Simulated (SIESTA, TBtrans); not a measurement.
# 5 layers of MgO(001) between ordered FeCo, Co at both faces (100) leads (relaxed at zero bias, lead layers held): electron transport

Which level of theory is enough for the transmission of 5 layers of MgO(001) between ordered FeCo, Co at both faces (100) leads (relaxed at zero bias, lead layers held)? The current runs along the third cell vector; the first and last atoms are layers of the leads.

Main program and level: SIESTA 5.4.2 and TBtrans 5.4.2; PBE, numerical atomic orbitals (DZP), PseudoDojo norm-conserving files converted to PSML; other levels are named step by step, in the first sound run; inputs show where later runs differ.

## Step 1: The starting structure

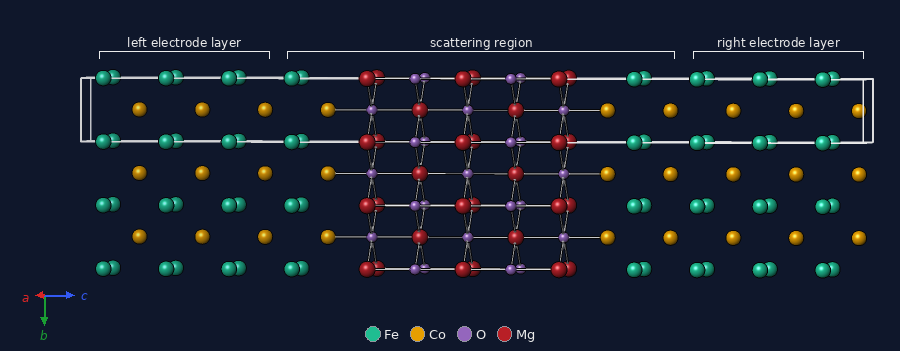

The starting structure, seen from the side, with the c axis across the page (iron teal, cobalt orange, oxygen purple, magnesium red). 1×3×1 cells are drawn. Some periodic images of atoms are drawn too.

The cell holds 27 atoms: 8 Fe, 9 Co, 5 O and 5 Mg. Cell: a = 2.857 Å, b = 2.857 Å, c = 35.576 Å, α = 90.0°, β = 90.0°, γ = 90.0°. Regions: left electrode layer, 6 atoms (3 Fe and 3 Co); scattering region, 15 atoms (2 Fe, 3 Co, 5 O and 5 Mg); right electrode layer, 6 atoms (3 Fe and 3 Co). The structure's axis is c.

## Step 2: Relaxing the channel

Contact distances set the coupling to the leads, so they are relaxed before any transport step; the lead layers are held so that they stay copies of the electrode cell.

Input file RELAX.fdf:

```
SystemLabel RELAX
NumberOfAtoms 27
NumberOfSpecies 4
%block ChemicalSpeciesLabel
  1 26 Fe
  2 27 Co
  3 8 O
  4 12 Mg
%endblock ChemicalSpeciesLabel
LatticeConstant 1.0 Ang
%block LatticeVectors
  2.857000 0.000000 0.000000
  0.000000 2.857000 0.000000
  0.000000 0.000000 35.576000
%endblock LatticeVectors
AtomicCoordinatesFormat Ang
%block AtomicCoordinatesAndAtomicSpecies
  0.000000 0.000000 0.714250 1
  1.428500 1.428500 2.142750 2
  0.000000 0.000000 3.571250 1
  1.428500 1.428500 4.999750 2
  0.000000 0.000000 6.428250 1
  1.428500 1.428500 7.856750 2
  0.000000 0.000000 9.285250 1
  1.428500 1.428500 10.713750 2
  1.428500 1.428500 12.713750 3
  0.000000 0.000000 12.713750 4
  0.000000 0.000000 14.893750 3
  1.428500 1.428500 14.893750 4
  1.428500 1.428500 17.073750 3
  0.000000 0.000000 17.073750 4
  0.000000 0.000000 19.253750 3
  1.428500 1.428500 19.253750 4
  1.428500 1.428500 21.433750 3
  0.000000 0.000000 21.433750 4
  1.428500 1.428500 23.433750 2
  0.000000 0.000000 24.862250 1
  1.428500 1.428500 26.290750 2
  0.000000 0.000000 27.719250 1
  1.428500 1.428500 29.147750 2
  0.000000 0.000000 30.576250 1
  1.428500 1.428500 32.004750 2
  0.000000 0.000000 33.433250 1
  1.428500 1.428500 34.861750 2
%endblock AtomicCoordinatesAndAtomicSpecies
%block DM.InitSpin
  1 2.60
  2 1.80
  3 2.60
  4 1.80
  5 2.60
  6 1.80
  7 2.60
  8 1.80
  19 1.80
  20 2.60
  21 1.80
  22 2.60
  23 1.80
  24 2.60
  25 1.80
  26 2.60
  27 1.80
%endblock DM.InitSpin
XC.Functional GGA
XC.Authors PBE
PAO.BasisSize DZP
PAO.EnergyShift 0.01 Ry
PAO.SplitNorm 0.15
Mesh.Cutoff 200 Ry
ElectronicTemperature 1200 K
Spin polarized
MaxSCFIterations 100
SCF.MustConverge false
SCF.DM.Tolerance 0.001
SCF.H.Tolerance 0.01 eV
SCF.Mixer.Method Pulay
SCF.Mixer.Weight 0.1
SCF.Mixer.History 8
WriteMullikenPop 1
%block kgrid.MonkhorstPack
  4 0 0 0.0
  0 4 0 0.0
  0 0 1 0.0
%endblock kgrid.MonkhorstPack
Diag.ParallelOverK true
MD.TypeOfRun Broyden
MD.Steps 14
MD.MaxForceTol 0.1 eV/Ang
MD.MaxDispl 0.15 Ang
Geometry.Must.Converge false
WriteForces true
WriteMDXmol true
%block Geometry.Constraints
  atom [1 -- 6]
  atom [22 -- 27]
%endblock Geometry.Constraints
```

Command:

```
> OMP_NUM_THREADS=1 mpirun -n 4 siesta RELAX.fdf > relax.out
```

What it wrote:

```text
[set-up: chosen lines alone; mixer, timer, moment and ruler lines and repeats of a warning are left out throughout]
                           *  WELCOME TO SIESTA  *
reinit: Reading from file RELAX.fdf
reinit: System Label: RELAX
Semicore shell(s) with  8 electrons included in the valence for Fe
Semicore shell(s) with  8 electrons included in the valence for Co
Semicore shell(s) with  8 electrons included in the valence for Mg
%block PAO.Basis                 # Define Basis set
# WARNING: This information might be incomplete!
Fe                    5                    # Species label, number of l-shells
 n=3   0   1                         # n, l, Nzeta
   2.379
   1.000
 n=4   0   2                         # n, l, Nzeta
   6.575      4.796
   1.000      1.000
 n=3   1   1                         # n, l, Nzeta
   2.635
   1.000
 n=4   1   1                         # n, l, Nzeta
   6.575
   1.000
 n=3   2   2                         # n, l, Nzeta
   4.098      2.575
   1.000      1.000
Co                    5                    # Species label, number of l-shells
 n=3   0   1                         # n, l, Nzeta
   2.290
   1.000
 n=4   0   2                         # n, l, Nzeta
   6.393      4.640
   1.000      1.000
 n=3   1   1                         # n, l, Nzeta
   2.537
   1.000
 n=4   1   1                         # n, l, Nzeta
   6.393
   1.000
 n=3   2   2                         # n, l, Nzeta
   3.921      2.439
   1.000      1.000
O                     2                    # Species label, number of l-shells
 n=2   0   2                         # n, l, Nzeta
   3.532      2.299
   1.000      1.000
 n=2   1   2 P   1                   # n, l, Nzeta, Polarization, NzetaPol
   4.300      2.782
   1.000      1.000
Mg                    4                    # Species label, number of l-shells
 n=2   0   1                         # n, l, Nzeta
   2.332
   1.000
 n=3   0   2                         # n, l, Nzeta
   7.124      5.248
   1.000      1.000
 n=2   1   1                         # n, l, Nzeta
   2.593
   1.000
 n=3   1   1                         # n, l, Nzeta
   7.124
   1.000
%endblock PAO.Basis
siesta: System type = bulk
initatomlists: Number of atoms, orbitals, and projectors:     27   433   411
redata: Spin configuration                          = collinear
redata: Mesh Cutoff                                 =   200.0000 Ry
redata: Max. number of SCF Iter                     =      100
Total number of electrons:   361.000000
siesta: k-grid: Number of k-points = 11
  [ 1 -- 6 ]
  [ 22 -- 27 ]
                        Begin Broyden opt. move =      0
Attempting to read DM from file... Failed...
InitMesh: MESH = 30 x 30 x 320 = 288000
InitMesh: Mesh cutoff (required, used) =   200.000   223.608 Ry
[...]
iscf     Eharris(eV)        E_KS(eV)     FreeEng(eV)     dDmax    Ef(eV) dHmax(eV)
   scf:    1   -74721.967092   -74983.215733   -74983.733033  0.704479 -1.771139 64.691004
   scf:    2    -9294.827114   -53616.527066   -53616.939529  1.070578 -3.772719**********
   scf:    3   -63402.646658   -74028.782303   -74029.574379  1.012086 -2.821671324.540626
   scf:    4   -75003.732287   -74854.996446   -74855.602654  0.470243 -2.760716103.624411
   scf:    5   -75108.499337   -75034.313719   -75034.719314  0.154224 -3.336597 49.282957
   scf:    6   -75006.933294   -75037.028344   -75037.433924  0.031717 -3.404147 52.938799
   scf:    7   -75086.675643   -75076.480680   -75076.877264  0.124311 -3.756864 12.754433
   scf:    8   -75071.162671   -75079.231855   -75079.664919  0.058093 -3.884346 16.412471
   scf:    9   -75031.498965   -75061.582924   -75062.132937  0.097113 -3.931553 39.868076
   scf:   10   -75076.580435   -75072.248367   -75072.750877  0.070259 -3.946786 27.448075
   scf:   11   -75074.986735   -75083.250955   -75083.634157  0.092444 -3.756435  9.324350
   scf:   12   -75083.819129   -75084.313447   -75084.717066  0.054161 -3.819588  8.205773
[... 157 or more further cycles, with the geometry moves between them ...]
   scf:    7   -75085.727584   -75085.596562   -75085.928751  0.005597 -4.219551  4.288350
   scf:    8   -75085.662338   -75085.631404   -75085.964163  0.000587 -4.216723  3.697472
   scf:    9   -75085.666843   -75085.709295   -75086.046024  0.007570 -4.196513  1.440844
   scf:   10   -75085.718580   -75085.714198   -75086.050869  0.000789 -4.192535  1.246064
   scf:   11   -75085.612558   -75085.697014   -75086.032274  0.005842 -4.148235  2.075699
   scf:   12   -75085.735636   -75085.728409   -75086.064715  0.003115 -4.145823  0.350782
   scf:   13   -75085.729241   -75085.729290   -75086.065960  0.000770 -4.144761  0.079212
   scf:   14   -75085.726800   -75085.728587   -75086.065527  0.001162 -4.145163  0.188556
   scf:   15   -75085.729949   -75085.729564   -75086.066176  0.000648 -4.141391  0.047687
   scf:   16   -75085.729758   -75085.729703   -75086.066172  0.000206 -4.141154  0.044994
   scf:   17   -75085.729599   -75085.729671   -75086.066201  0.000171 -4.141242  0.021956
   scf:   18   -75085.729715   -75085.729698   -75086.066211  0.000087 -4.141002  0.004949
SCF Convergence by DM+H criterion
max |DM_out - DM_in|         :     0.0000866217
max |H_out - H_in|      (eV) :     0.0049488150
SCF cycle converged after 18 iterations
[...]
siesta: E_KS(eV) =           -75085.7297
[...]
Max    0.088891    constrained
[...]
outcoor: Relaxed atomic coordinates (Ang):
[...]
siesta: Final energy (eV):
siesta:  Band Struct. =  -13082.590341
siesta:       Kinetic =   35346.086101
siesta:       Hartree =   57127.960749
siesta:         Edftu =       0.000000
siesta:       Eso     =       0.000000
siesta:    Ext. field =       0.000000
siesta:         Exch. =  -11787.569067
siesta:         Corr. =    -620.111300
siesta:     Bulk bias =       0.000000
siesta:   Exch.-corr. =  -12407.680367
siesta:  Ion-electron = -151582.509468
siesta:       Ion-ion =   -3569.586714
siesta:       Ekinion =       0.000000
siesta: D3 dispersion =       0.000000
siesta:         Total =  -75085.729698
siesta:         Fermi =      -4.141002
siesta: Atomic forces (eV/Ang):
siesta:      1   -0.000000    0.000000    0.008374
siesta:      2    0.000000   -0.000000   -0.032575
siesta:      3   -0.000000    0.000000    0.003259
siesta:      4    0.000000   -0.000000   -0.009139
siesta:      5   -0.000000    0.000000    0.140318
siesta:      6   -0.000000    0.000000   -0.324739
siesta:      7    0.000001   -0.000000   -0.083524
siesta:      8   -0.000001    0.000001   -0.003651
siesta:      9   -0.000000   -0.000000   -0.010604
siesta:     10    0.000001   -0.000000    0.006953
siesta:     11   -0.000000    0.000001   -0.050891
siesta:     12    0.000001    0.000000   -0.016764
siesta:     13    0.000000    0.000000   -0.015027
siesta:     14   -0.000001    0.000001   -0.000872
siesta:     15   -0.000000   -0.000000    0.042619
siesta:     16    0.000000    0.000000    0.021032
siesta:     17   -0.000000    0.000000    0.019349
siesta:     18   -0.000000   -0.000000    0.023678
siesta:     19    0.000000   -0.000000    0.072638
siesta:     20   -0.000000   -0.000000    0.088891
siesta:     21   -0.000000    0.000003    0.048933
siesta:     22    0.000000   -0.000000   -0.022523
siesta:     23   -0.000000   -0.000000    0.069234
siesta:     24    0.000000    0.000000   -0.020254
siesta:     25   -0.000000    0.000000    0.004496
siesta:     26    0.000000    0.000000   -0.024986
siesta:     27   -0.000000   -0.000000   -0.002765
siesta: ----------------------------------------
siesta:    Tot    0.000000    0.000004   -0.068538
[...]
WARNING: BASIS_ENTHALPY and BASIS_HARRIS_ENTHALPY files are deprecated. They will be removed in future releases.
[...]
Mulliken Atomic Populations:
Atom #   charge [q] valence [e]      Sz [e]  Species
     1     0.007293   15.992707    2.975671  Fe
     2    -0.008512   17.008512    1.777183  Co
     3     0.008063   15.991937    2.972291  Fe
     4    -0.007764   17.007764    1.762409  Co
     5     0.004141   15.995859    2.949154  Fe
     6     0.032963   16.967037    1.705324  Co
     7    -0.110498   16.110498    2.840246  Fe
     8     0.110416   16.889584    1.678206  Co
     9    -0.918365    6.918365    0.022683  O
    10     0.888745    9.111255   -0.053719  Mg
    11    -1.009568    7.009568    0.001080  O
    12     1.009329    8.990671    0.003724  Mg
    13    -1.020099    7.020099    0.000091  O
    14     1.012820    8.987180    0.000043  Mg
    15    -1.013524    7.013524    0.001122  O
    16     1.011769    8.988231    0.003725  Mg
    17    -0.917526    6.917526    0.023096  O
    18     0.891680    9.108320   -0.052550  Mg
    19     0.110441   16.889559    1.689427  Co
    20    -0.102166   16.102166    2.851832  Fe
    21     0.030775   16.969225    1.707504  Co
    22    -0.006764   16.006764    2.935845  Fe
    23    -0.004977   17.004977    1.756776  Co
    24     0.009584   15.990416    2.971244  Fe
    25    -0.008757   17.008757    1.776430  Co
    26     0.008015   15.991985    2.975055  Fe
    27    -0.007514   17.007514    1.779729  Co
-------------------------------------------
 Total    -0.000000               39.053621
[...]
Job completed
Job completed
```

It took 8 min on 4 MPI ranks of Arm Neoverse V2, shared host; peak memory 1.2 GiB.

Step by step:

```csv
step,energy less that of the first step (eV)
1,0.0000
2,-0.2268
3,-0.3318
4,-0.3522
5,-0.3541
6,-0.3619
```

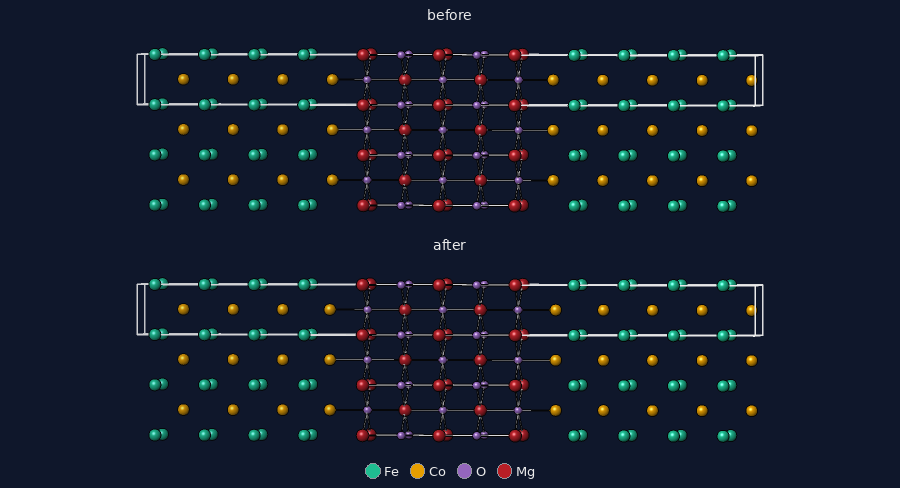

Before and after, at one scale.

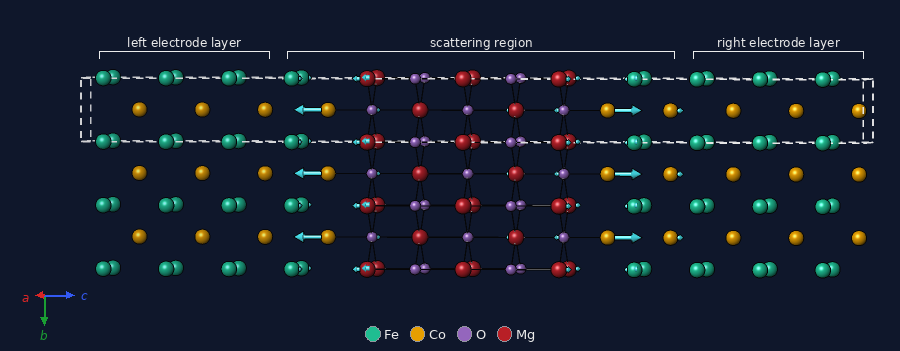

Displacements in the relaxation, exaggerated; the longest in the cell stands for 0.14 Å. 1×3×1 cells are drawn. Some periodic images of atoms are drawn too.

The atoms that moved most (Å):

```
atom     dx     dy      dz  length
Co19  0.000  0.000   0.143   0.143
 Co8  0.000  0.000  -0.143   0.143
Mg10  0.000  0.000  -0.043   0.043
Co21  0.000  0.000   0.036   0.036
Mg18  0.000  0.000   0.030   0.030
 O17  0.000  0.000  -0.028   0.028
  O9  0.000  0.000   0.022   0.022
 Fe7  0.000  0.000   0.020   0.020
```

Final coordinates:

```cif
data_structure
_symmetry_space_group_name_H-M 'P 1'
_symmetry_Int_Tables_number 1
_cell_length_a 2.8570
_cell_length_b 2.8570
_cell_length_c 35.5760
_cell_angle_alpha 90.000
_cell_angle_beta 90.000
_cell_angle_gamma 90.000
_cell_volume 290.39
loop_
_atom_site_label
_atom_site_type_symbol
_atom_site_fract_x
_atom_site_fract_y
_atom_site_fract_z
_atom_site_occupancy
Fe1 Fe 0.00000 0.00000 0.02008 1
Co2 Co 0.50000 0.50000 0.06023 1
Fe3 Fe 0.00000 0.00000 0.10038 1
Co4 Co 0.50000 0.50000 0.14054 1
Fe5 Fe 0.00000 0.00000 0.18069 1
Co6 Co 0.50000 0.50000 0.22084 1
Fe7 Fe 0.00000 0.00000 0.26157 1
Co8 Co 0.50000 0.50000 0.29713 1
O9 O 0.50000 0.50000 0.35799 1
Mg10 Mg 0.00000 0.00000 0.35615 1
O11 O 0.00000 0.00000 0.41877 1
Mg12 Mg 0.50000 0.50000 0.41884 1
O13 O 0.50000 0.50000 0.47997 1
Mg14 Mg 0.00000 0.00000 0.47998 1
O15 O 0.00000 0.00000 0.54102 1
Mg16 Mg 0.50000 0.50000 0.54073 1
O17 O 0.50000 0.50000 0.60168 1
Mg18 Mg 0.00000 0.00000 0.60331 1
Co19 Co 0.50000 0.50000 0.66272 1
Fe20 Fe 0.00000 0.00000 0.69830 1
Co21 Co 0.50000 0.50000 0.74001 1
Fe22 Fe 0.00000 0.00000 0.77916 1
Co23 Co 0.50000 0.50000 0.81931 1
Fe24 Fe 0.00000 0.00000 0.85946 1
Co25 Co 0.50000 0.50000 0.89962 1
Fe26 Fe 0.00000 0.00000 0.93977 1
Co27 Co 0.50000 0.50000 0.97992 1
```

Numbers from this step:

- free energy: -75086.0662 eV
- Fermi energy: -4.141 eV
- orbitals: 433
- largest force component on a free atom: 0.08889 eV/Å
- geometry steps: 7

Mulliken moment by element, in μB:

```
element  atoms   mean  spread (r.m.s.)  least  largest
     Fe      8   2.93             0.05   2.84     2.98
     Co      9   1.74             0.04   1.68     1.78
      O      5   0.01             0.01   0.00     0.02
     Mg      5  -0.02             0.03  -0.05     0.00
```

The atoms farthest from the mean of their element:

```csv
atom,"x, y, z (Å)",Mulliken moment (μB)
Fe7,"0.00, 0.00, 9.31",2.84
Fe20,"0.00, 0.00, 24.84",2.85
Co8,"1.43, 1.43, 10.57",1.68
Co19,"1.43, 1.43, 23.58",1.69
Co27,"1.43, 1.43, 34.86",1.78
Fe26,"0.00, 0.00, 33.43",2.98
Fe1,"0.00, 0.00, 0.71",2.98
Co2,"1.43, 1.43, 2.14",1.78
```

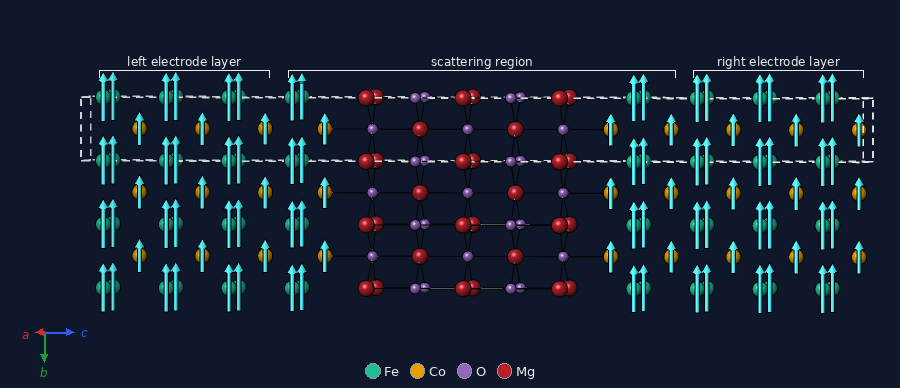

Mulliken moment as arrows, the longest 2.98 μB. Up and down stand for the sign. Arrows give size and sign along the axis of quantisation, drawn up and down the page. 1×3×1 cells are drawn. Some periodic images of atoms are drawn too.

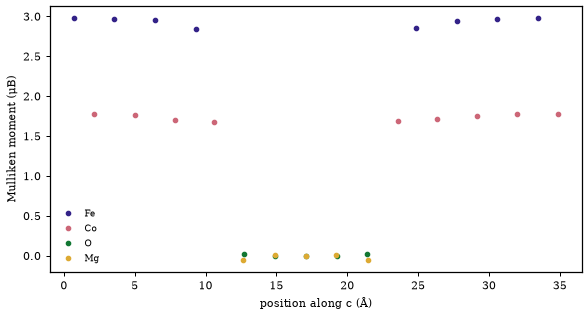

Mulliken moment along the cell.

The path lists 6 of the run's 7 geometries; the energy of the last one is missing from the table. From the first geometry to the last the energy changes by -0.366 eV.

[end of part 1 of 5]

[Logs are printed without paths, hosts, clocks, repeated set-up lines and the standing remarks that a program may print on its own settings, such as how far it seeks lower states.]

[Hosts, paths, dates, database ids (printed as entryN), source tags and the programs' standing remarks are cut or masked in the printed files.]

[The hand estimate by Mott's formula is printed only where it lies within 25 % of the full integral.]
